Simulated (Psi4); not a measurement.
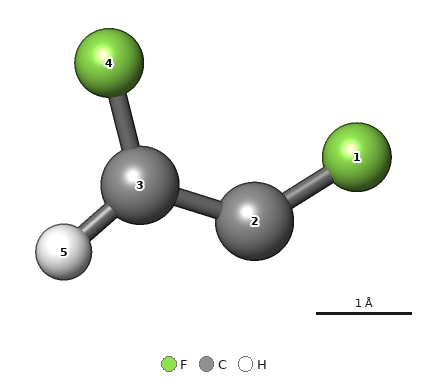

*The structure as given in the input (ball-and-stick view, seen at a tilt; atoms are numbered from 1 in the order of the input).*

# Single-point calculation, with input and output: C2HF2

C2HF2, multiplicity 2, computed with TPSSh/6-31G, UKS (Psi4 1.11).

The geometry comes from this level: PBE0-D4/def2-TZVP.

The input (c2hf2.in):
```
memory 1600 MB

molecule molecule1 {
  0 2
  F
  C 1 R2
  C 2 R3 1 A3
  F 3 R4 2 A4 1 D4
  H 3 R5 2 A5 1 D5

  R2 = 1.294666
  R3 = 1.312865
  A3 = 131.66123
  R4 = 1.341421
  A4 = 122.47467
  D4 = 0.00097
  R5 = 1.080037
  A5 = 122.5245
  D5 = -179.99872
  symmetry c1
  no_reorient
  no_com
}

set {
  reference            uks
  puream               true
  e_convergence        1e-09
  d_convergence        1e-08
  scf_type             pk
  dft_radial_points    99
  dft_spherical_points 590
  maxiter              200
}

E, wfn = energy('tpssh/6-31G', return_wfn=True)
oeprop(wfn, 'MAYER_INDICES', 'WIBERG_LOWDIN_INDICES', 'QUADRUPOLE')
```

Launched with:
```bash
psi4 c2hf2.in c2hf2.out -n 1
```

Log:
```
Psi4 1.11 release

   => Loading Basis Set <=

    Name: 6-31G
    Role: ORBITAL
    Keyword: BASIS

         ---------------------------------------------------------
                                   SCF
                              UKS Reference
                        1 Threads,   1525 MiB Core
         ---------------------------------------------------------

  ==> Geometry <==

    Molecular point group: c1
    Full point group: C1

    Geometry (in Angstrom), charge = 0, multiplicity = 2:

       Center              X                  Y                   Z               Mass
    ------------   -----------------  -----------------  -----------------  -----------------
         F           -0.000005451681     0.884600118361    -1.254086232146    18.998403162730
         C           -0.000005451681     0.884600118361     0.040579767854    12.000000000000
         C           -0.000005451681    -0.096225764180     0.913273927547    12.000000000000
         F            0.000013707002    -1.386555762310     0.546587692736    18.998403162730
         H           -0.000025795702     0.075274418638     1.979607650285     1.007825032230

  Running in c1 symmetry.

  Rotational constants: A =      0.89566  B =      0.18401  C =      0.15265 [cm^-1]
  Rotational constants: A =  26851.12754  B =   5516.59632  C =   4576.37467 [MHz]
  Nuclear repulsion =  105.172292426010031

  Charge       = 0
  Multiplicity = 2
  Electrons    = 31
  Nalpha       = 16
  Nbeta        = 15

  ==> Algorithm <==

  SCF Algorithm Type is PK.
  DIIS enabled.
  MOM disabled.
  Fractional occupation disabled.
  Guess Type is SAD.
  Energy threshold   = 1.00e-09
  Density threshold  = 1.00e-08
  Integral threshold = 1.00e-12

  ==> Primary Basis <==

  Basis Set: 6-31G
    Blend: 6-31G
    Number of shells: 22
    Number of basis functions: 38
    Number of Cartesian functions: 38
    Spherical Harmonics?: true
    Max angular momentum: 1

  ==> DFT Potential <==

   => LibXC <=

    Version 7.1.2

   => Composite Functional: TPSSH <=

    TPSSh Hyb-GGA Exchange-Correlation Functional

    Deriv               =              1
    GGA                 =           TRUE
    Meta                =           TRUE

    Exchange Hybrid     =           TRUE
    MP2 Hybrid          =          FALSE

   => Exchange Functionals <=

    0.9000   Tao, Perdew, Staroverov & Scuseria

   => Exact (HF) Exchange <=

    0.1000               HF

   => Correlation Functionals <=

    1.0000   Tao, Perdew, Staroverov & Scuseria

   => LibXC Density Thresholds  <==

    XC_HYB_MGGA_XC_TPSSH:  1.00E-15

   => Molecular Quadrature <=

    Radial Scheme          =       TREUTLER
    Pruning Scheme         =           NONE
    Nuclear Scheme         =       TREUTLER

    Blocking Scheme        =         OCTREE
    BS radius alpha        =              1
    Pruning alpha          =              1
    Radial Points          =             99
    Spherical Points       =            590
    Total Points           =         277038
    Total Blocks           =           2059
    Max Points             =            256
    Max Functions          =             37
    Weights Tolerance      =       1.00E-15

  ==> Integral Setup <==

  Using in-core PK algorithm.
   Calculation information:
      Number of atoms:                   5
      Number of AO shells:              22
      Number of primitives:             60
      Number of atomic orbitals:        38
      Number of basis functions:        38

      Integral cutoff                 1.00e-12
      Number of threads:                 1

  Performing in-core PK
  Using 549822 doubles for integral storage.
  We computed 29995 shell quartets total.
  Whereas there are 32131 unique shell quartets.

  ==> DiskJK: Disk-Based J/K Matrices <==

    J tasked:                  Yes
    K tasked:                  Yes
    wK tasked:                  No
    Memory [MiB]:              482
    Schwarz Cutoff:          1E-12

  Cached 100.0% of DFT collocation blocks in 0.646 [GiB].

  Minimum eigenvalue in the overlap matrix is 5.9491888326E-03.
  Reciprocal condition number of the overlap matrix is 1.5044703938E-03.
    Using symmetric orthogonalization.

  ==> Pre-Iterations <==

  SCF Guess: Superposition of Atomic Densities via on-the-fly atomic UHF (no occupation information).

   -------------------------
    Irrep   Nso     Nmo
   -------------------------
     A         38      38
   -------------------------
    Total      38      38
   -------------------------

  ==> Iterations <==

                        Total Energy        Delta E     RMS |[F,P]|

   @UKS iter SAD:  -276.05457018459623   -2.76055e+02   0.00000e+00
   @UKS iter   1:  -276.22434017161356   -1.69770e-01   8.96906e-03 ADIIS/DIIS
   @UKS iter   2:  -276.20509509602363    1.92451e-02   1.04027e-02 ADIIS/DIIS
   @UKS iter   3:  -276.27727444312575   -7.21793e-02   3.86640e-03 ADIIS/DIIS
   @UKS iter   4:  -276.28811153383111   -1.08371e-02   5.54997e-04 ADIIS/DIIS
   @UKS iter   5:  -276.28838982780286   -2.78294e-04   3.20687e-04 ADIIS/DIIS
   @UKS iter   6:  -276.28846385397543   -7.40262e-05   8.35557e-05 DIIS
   @UKS iter   7:  -276.28849597141368   -3.21174e-05   4.06209e-05 DIIS
   @UKS iter   8:  -276.28850472133939   -8.74993e-06   3.56266e-05 DIIS
   @UKS iter   9:  -276.28850621902689   -1.49769e-06   6.61209e-06 DIIS
   @UKS iter  10:  -276.28850630451831   -8.54914e-08   1.03932e-06 DIIS
   @UKS iter  11:  -276.28850630629978   -1.78147e-09   1.54307e-07 DIIS
   @UKS iter  12:  -276.28850630634309   -4.33147e-11   2.66372e-08 DIIS
   @UKS iter  13:  -276.28850630634417   -1.08002e-12   8.70330e-09 DIIS
  Energy and wave function converged.

  ==> Post-Iterations <==

   Electrons on quadrature grid:
      Nalpha   =   15.9999999180 ; deviation = -8.202e-08
      Nbeta    =   14.9999999211 ; deviation = -7.888e-08
      Ntotal   =   30.9999998391 ; deviation = -1.609e-07

   @Spin Contamination Metric:   1.305158272E-02
   @S^2 Expected:                7.500000000E-01
   @S^2 Observed:                7.630515827E-01
   @S   Expected:                5.000000000E-01
   @S   Observed:                5.000000000E-01

    Orbital Energies [Eh]
    ---------------------

    Alpha Occupied:

       1A    -24.681000     2A    -24.632488     3A    -10.245037
       4A    -10.220309     5A     -1.273341     6A     -1.215242
       7A     -0.779229     8A     -0.610581     9A     -0.542193
      10A     -0.525965    11A     -0.487395    12A     -0.467955
      13A     -0.432462    14A     -0.371378    15A     -0.273840
      16A     -0.257507

    Alpha Virtual:

      17A      0.001866    18A      0.062973    19A      0.124167
      20A      0.261409    21A      0.350980    22A      0.503576
      23A      0.504156    24A      0.535907    25A      0.561540
      26A      0.604778    27A      0.633666    28A      0.778458
      29A      0.920245    30A      1.044429    31A      1.198390
      32A      1.232329    33A      1.259790    34A      1.291510
      35A      1.336355    36A      1.418253    37A      1.963070
      38A      2.178838

    Beta Occupied:

       1A    -24.675531     2A    -24.630944     3A    -10.227377
       4A    -10.220835     5A     -1.261834     6A     -1.211792
       7A     -0.762825     8A     -0.600224     9A     -0.532056
      10A     -0.508166    11A     -0.478158    12A     -0.444389
      13A     -0.433996    14A     -0.366296    15A     -0.246794

    Beta Virtual:

      16A     -0.126291    17A      0.021761    18A      0.079533
      19A      0.124549    20A      0.277949    21A      0.369567
      22A      0.511851    23A      0.515325    24A      0.565773
      25A      0.606996    26A      0.615801    27A      0.656121
      28A      0.782294    29A      0.918502    30A      1.061425
      31A      1.201079    32A      1.238601    33A      1.261904
      34A      1.298050    35A      1.348422    36A      1.419856
      37A      1.969037    38A      2.187163

    Final Occupation by Irrep:
              A
    DOCC [    15 ]
    SOCC [     1 ]
    NA   [    16 ]
    NB   [    15 ]

  @UKS Final Energy:  -276.28850630634417

   => Energetics <=

    Nuclear Repulsion Energy =            105.1722924260100314
    One-Electron Energy =                -589.4315947925564387
    Two-Electron Energy =                 237.0141965725696878
    DFT Exchange-Correlation Energy =     -29.0434005123674694
    Empirical Dispersion Energy =           0.0000000000000000
    VV10 Nonlocal Energy =                  0.0000000000000000
    Total Energy =                       -276.2885063063441748

  UHF NO Occupations:
  HONO-2 :   14  A 1.9995286
  HONO-1 :   15  A 1.9942302
  HONO-0 :   16  A 1.0000000
  LUNO+0 :   17  A 0.0057698
  LUNO+1 :   18  A 0.0004714
  LUNO+2 :   19  A 0.0001602
  LUNO+3 :   20  A 0.0000735

Computation Completed

Properties will be evaluated at   0.000000,   0.000000,   0.000000 [a0]

Properties computed using the SCF density matrix

 Multipole Moments:

 ------------------------------------------------------------------------------------
     Multipole            Electronic (a.u.)      Nuclear  (a.u.)        Total (a.u.)
 ------------------------------------------------------------------------------------

 L = 1.  Multiply by 2.5417464519 to convert [e a0] to [Debye]
 Dipole X            :          0.0000202           -0.0000320           -0.0000117
 Dipole Y            :         -0.2291264            0.5440895            0.3149630
 Dipole Z            :         -2.0492530            2.5232435            0.4739905
 Magnitude           :                                                    0.5690946

 ------------------------------------------------------------------------------------

	total time  =         15 seconds =       0.25 minutes

Properties will be evaluated at   0.000000,   0.000000,   0.000000 [a0]
OEProp: No title given, name of density matrix used for the following properties is 'SCF alpha density'

 Multipole Moments:

 ------------------------------------------------------------------------------------
     Multipole            Electronic (a.u.)      Nuclear  (a.u.)        Total (a.u.)
 ------------------------------------------------------------------------------------

 L = 1.  Multiply by 2.5417464519 to convert [e a0] to [Debye]
 Dipole X            :          0.0000202           -0.0000320           -0.0000117
 Dipole Y            :         -0.2291264            0.5440895            0.3149630
 Dipole Z            :         -2.0492530            2.5232435            0.4739905
 Magnitude           :                                                    0.5690946

 L = 2.  Multiply by 1.3450342976 to convert [e a0^2] to [Debye ang]
 Quadrupole XX       :        -15.7255893            0.0000000          -15.7255893
 Quadrupole XY       :          0.0008727           -0.0008648            0.0000079
 Quadrupole XZ       :         -0.0002099            0.0001667           -0.0000431
 Quadrupole YY       :       -120.9800295          103.9244684          -17.0555611
 Quadrupole YZ       :         61.2698516          -60.5939715            0.6758801
 Quadrupole ZZ       :       -106.3488196           92.0497519          -14.2990677
 Traceless XX        :         65.2925568          -65.3247401           -0.0321832
 Traceless YY        :        -39.9618834           38.5997283           -1.3621551
 Traceless ZZ        :        -25.3306734           26.7250118            1.3943383

 ------------------------------------------------------------------------------------

  Mayer Bond Indices:

  Total Bond Index:
  Irrep: 1 Size: 5 x 5

                 1                   2                   3                   4                   5

    1     0.00000000000000     0.98849492328803     0.07680807070722     0.01302404658472     0.01211781464933
    2     0.98849492328803     0.00000000000000     1.76392187640464     0.08406013638526    -0.01267148176513
    3     0.07680807070722     1.76392187640464     0.00000000000000     0.88920513640046     0.90331516160169
    4     0.01302404658472     0.08406013638526     0.88920513640046     0.00000000000000     0.01534080186022
    5     0.01211781464933    -0.01267148176513     0.90331516160169     0.01534080186022     0.00000000000000

  Alpha Contribution:
  Irrep: 1 Size: 5 x 5

                 1                   2                   3                   4                   5

    1     0.00000000000000     0.39196863258399     0.03849128749274     0.00511574225366     0.00595704098528
    2     0.39196863258399     0.00000000000000     0.89200759945624     0.03105319037882    -0.00649623314187
    3     0.03849128749274     0.89200759945624     0.00000000000000     0.43931760151499     0.45485582307722
    4     0.00511574225366     0.03105319037882     0.43931760151499     0.00000000000000     0.00722567500159
    5     0.00595704098528    -0.00649623314187     0.45485582307722     0.00722567500159     0.00000000000000

  Beta Contribution:
  Irrep: 1 Size: 5 x 5

                 1                   2                   3                   4                   5

    1     0.00000000000000     0.59652629070404     0.03831678321448     0.00790830433106     0.00616077366405
    2     0.59652629070404     0.00000000000000     0.87191427694840     0.05300694600644    -0.00617524862326
    3     0.03831678321448     0.87191427694840     0.00000000000000     0.44988753488547     0.44845933852447
    4     0.00790830433106     0.05300694600644     0.44988753488547     0.00000000000000     0.00811512685863
    5     0.00616077366405    -0.00617524862326     0.44845933852447     0.00811512685863     0.00000000000000

  Atomic Valences:

 #  #
 Irrep: 1
      1:    1.090444855229305
      2:    2.823805454312795
      3:    3.633250245114017
      4:    1.001630121230656
      5:    0.918102296346106

  Wiberg Bond Indices using Orthogonal Lowdin Orbitals:

  Total Bond Index:
  Irrep: 1 Size: 5 x 5

                 1                   2                   3                   4                   5

    1     0.00000000000000     1.34320179272020     0.14998776264475     0.02180643552464     0.01362715124213
    2     1.34320179272020     0.00000000000000     1.95416282931304     0.18273374961731     0.05126690291159
    3     0.14998776264475     1.95416282931304     0.00000000000000     1.11635109654689     0.89714422208133
    4     0.02180643552464     0.18273374961731     1.11635109654689     0.00000000000000     0.03799707228382
    5     0.01362715124213     0.05126690291159     0.89714422208133     0.03799707228382     0.00000000000000

  Alpha Contribution:
  Irrep: 1 Size: 5 x 5

                 1                   2                   3                   4                   5

    1     0.00000000000000     0.57941359734161     0.07883813025150     0.00897056086170     0.00696169482689
    2     0.57941359734161     0.00000000000000     1.02432495110966     0.08929856464372     0.02655077807439
    3     0.07883813025150     1.02432495110966     0.00000000000000     0.55353302656529     0.44876711079208
    4     0.00897056086170     0.08929856464372     0.55353302656529     0.00000000000000     0.01876285235830
    5     0.00696169482689     0.02655077807439     0.44876711079208     0.01876285235830     0.00000000000000

  Beta Contribution:
  Irrep: 1 Size: 5 x 5

                 1                   2                   3                   4                   5

    1     0.00000000000000     0.76378819537859     0.07114963239325     0.01283587466294     0.00666545641524
    2     0.76378819537859     0.00000000000000     0.92983787820338     0.09343518497359     0.02471612483720
    3     0.07114963239325     0.92983787820338     0.00000000000000     0.56281806998160     0.44837711128925
    4     0.01283587466294     0.09343518497359     0.56281806998160     0.00000000000000     0.01923421992552
    5     0.00666545641524     0.02471612483720     0.44837711128925     0.01923421992552     0.00000000000000

  Atomic Valences:

 #  #
 Irrep: 1
      1:    1.528623142131715
      2:    3.531365274562136
      3:    4.117645910586014
      4:    1.358888353972656
      5:    1.000035348518864

    Psi4 run time: 0:00:15.29
```

Results in brief:

```csv
quantity,value
outcome,converged
total energy,−276.288506 hartree
basis functions,38
⟨S²⟩,0.763
dipole moment,1.45 D
hardware,"1 thread of AMD EPYC (Zen 5), 16 GiB of memory available, shared host"
wall time,16 s
peak memory,0.89 GiB
```
